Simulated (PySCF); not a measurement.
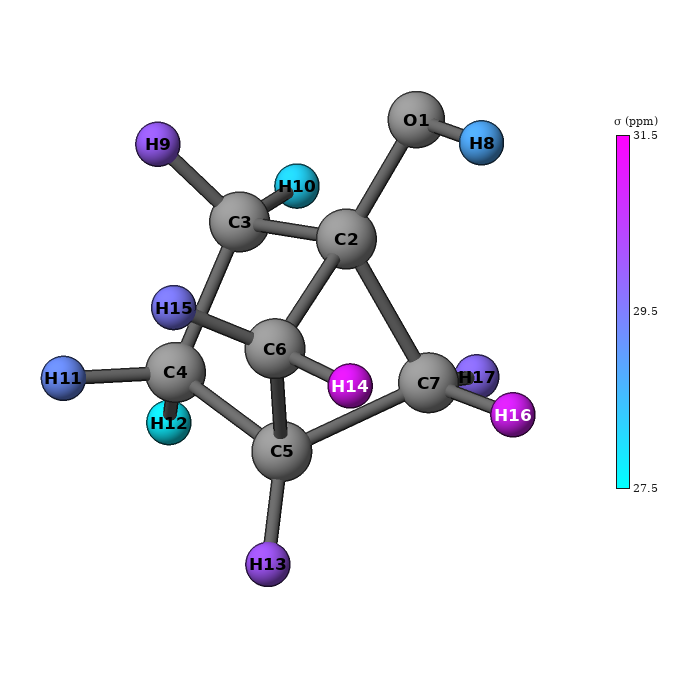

Atoms are coloured by their isotropic NMR shieldings (H only, the others grey). Geometry: a frame of a GFN2-xTB molecular-dynamics simulation, not a minimum. Method: GIAO PBE0/pcSseg-1 NMR shielding, non-relativistic, gas phase (PySCF 2.14.0).

Give the isotropic NMR shieldings of the H atoms atom by atom.

```tsv
atom	σ (ppm)
H8	28.79
H9	29.98
H10	28.08
H11	29.23
H12	27.78
H13	30.11
H14	31.11
H15	29.52
H16	30.96
H17	29.74
```

Cost: the PBE0/pcSseg-1 NMR shielding run behind this (17 atoms in its input) took 58 s of wall time on one thread (processor not recorded).
